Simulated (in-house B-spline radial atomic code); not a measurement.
System: the Po⁶³⁺ ion, configuration [Ar] 3d3 (high spin). Theory: scalar-relativistic (spin-free one-electron X2C) LC-wPBE, spin-polarised, spherical density, exact exchange averaged over the configuration, Fermi nucleus, basis-set limit (computed with an in-house B-spline radial code). Radial functions and radii carry no picture-change correction.

```
Z = 84
electrons = 21.0
configuration = [Ar] 3d3
hamiltonian = x2c
method = lc_wpbe
spin_polarised = True
nucleus = fermi
rms_radius = 5.5628
mass_number = 209
atomic_mass = 208.982430361
speed_of_light = 137.035999084
exact_exchange = averaged over the configuration
```

Launched within a batch that task.json describes:
```bash
python run_scf.py task.json out
```

Wanted: the radial probability densities P² of 3d up and 3p up.

3d up: outer maximum at 0.120 bohr, ⟨r⟩ = 0.143 bohr, 0 nodes, eigenvalue −6879 eV; 3p up: outer maximum at 0.150 bohr, ⟨r⟩ = 0.159 bohr, 1 node, eigenvalue −7493 eV.

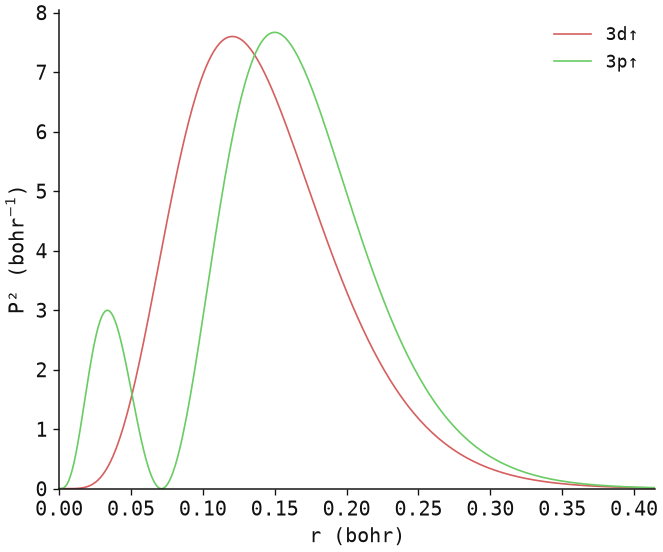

Run time: the calculation behind this took 0.81 s (wall time) on one thread (processor not recorded).
